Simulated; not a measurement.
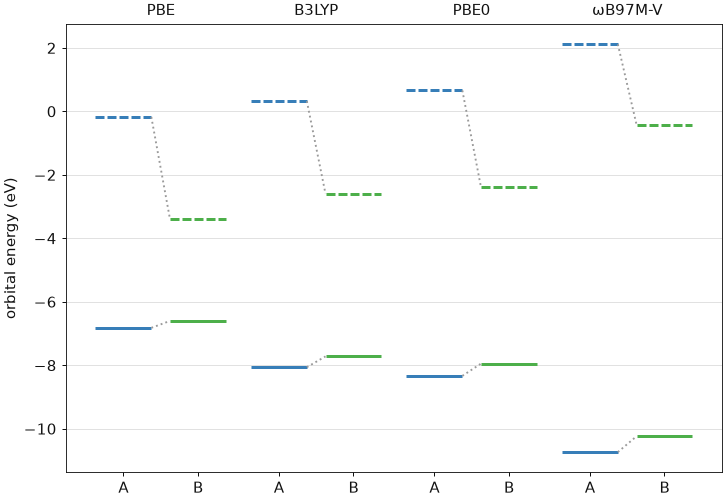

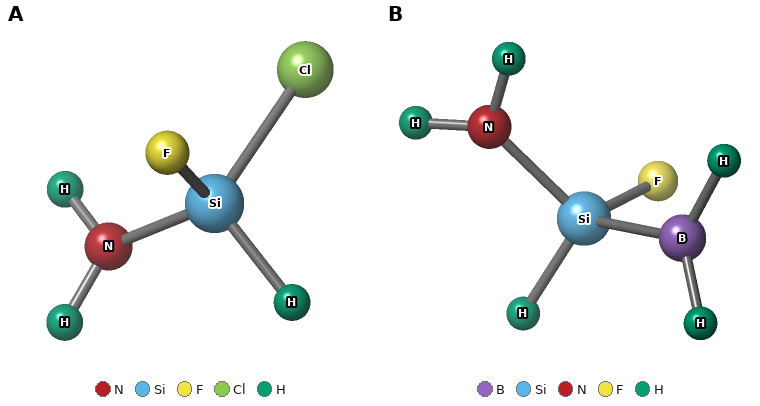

One change: A, SiNH₃ClF (SMILES N[Si@H](F)Cl), becomes B, BSiNH₅F (SMILES B[Si@@H](N)F). Cl on Si is replaced by BH₂. HOMO (solid) and LUMO (dashed) computed in def2-TZVPP at PBE0-D4/def2-TZVP geometries, both minima by their frequencies, gas phase. Empty levels above zero depend strongly on the basis.

What does the change do to HOMO and LUMO?

Answer. PBE: the HOMO rises by 0.22 eV, the LUMO falls by 3.22 eV, and the separation goes from 6.65 to 3.21 eV. B3LYP: the HOMO rises by 0.34 eV, the LUMO falls by 2.92 eV, and the separation goes from 8.39 to 5.12 eV. PBE0: the HOMO rises by 0.39 eV, the LUMO falls by 3.05 eV, and the separation goes from 9.00 to 5.56 eV. ωB97M-V: the HOMO rises by 0.50 eV, the LUMO falls by 2.53 eV, and the separation goes from 12.85 to 9.82 eV.

Do the functionals agree on the effect?

Answer. They agree on the direction for both levels; the HOMO shift lies between 0.22 and 0.50 eV and the LUMO shift between −3.22 and −2.53 eV, while the separations themselves differ by up to 6.6 eV between functionals.
